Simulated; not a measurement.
# States layer by layer in two layers of 2H-TiCl₂

The density of states of two layers of 2H-TiCl₂, projected onto the atoms of each layer (PBE-D3(BJ), 24 × 24 k-points in the plane). Symbols along the top name the layers, the dashed line is the valence edge. The brightest or darkest 1 % of values share one colour.

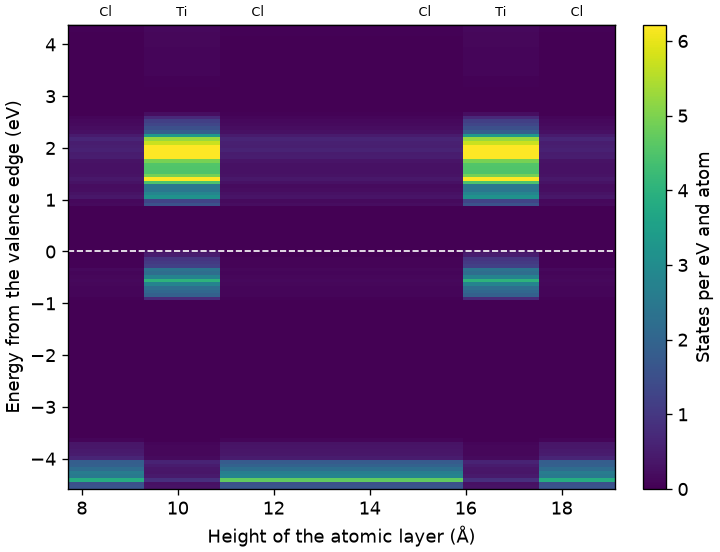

On this mesh of k-points the gap is 0.84 eV, and no layer has states in it. In the top 1 eV of the valence band the Ti layers at 10.1 and 16.7 Å have the most states per atom (1.67 per eV), in the lowest 1 eV of the conduction band the Ti layers at 10.1 and 16.7 Å (3.61). The sheet is a model: the run doesn't tell whether it can be made.

Unless a measurement is named, the values are calculated.

Measured cost: 20 s on 4 threads of Arm Neoverse V2, shared host (SCF and DOS, PBE-D3(BJ), TiCl2, 6 atoms, k-mesh 24×24×1, cutoff 420 eV).
